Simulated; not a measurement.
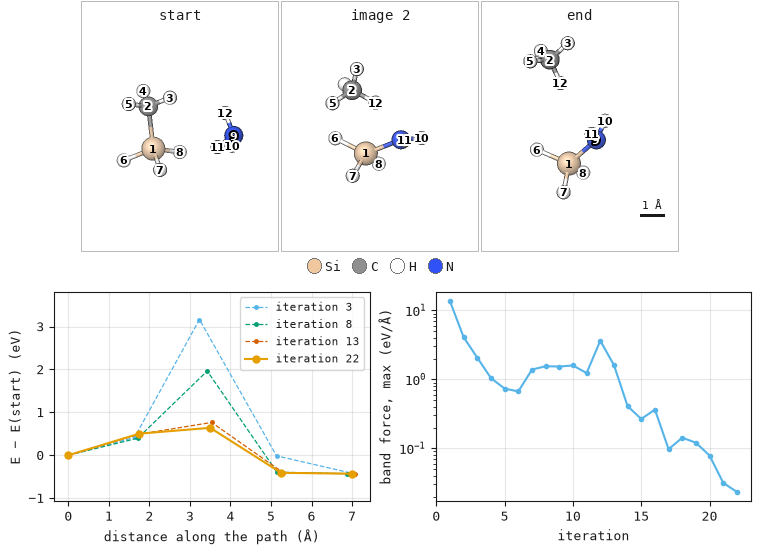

A search for the minimum-energy path of CH$_{9}$NSi, made up at the start of CH₆Si and NH3 by the nudged elastic band. Images are numbered from 0 (start) to 4 (end). The plot follows the band through its iterations. The picture is a ball-and-stick view, seen at a tilt.

Method: RKS PBE/6-31G*. Settings: 3 movable images; no climbing image; force threshold 0.03 eV/Å; iteration limit 60; starting path through a guess of the saddle point.

### Did the band converge, and can the barrier be trusted?

The run is converged, with reservations. The band converged in 22 iterations. The largest component of the band force went from 14 to 0.023 eV/Å. No image climbed, so unless symmetry puts the highest image on the saddle point, the true maximum along this path can be higher. So few images resolve the path coarsely. The first iteration put the highest image at 5.55 eV. Forward barrier 0.64 eV, backward barrier 1.07 eV, with image 2 at the top; the reaction energy is −0.43 eV.

Limits of the set-up: the start holds two separate molecules, 2.5 Å apart at their closest, whose relative position is a soft coordinate and is computed without a dispersion correction.

Cost: 2.5 min on 1 thread of Arm Neoverse V1, with other jobs on the host, peak memory 0.11 GiB.
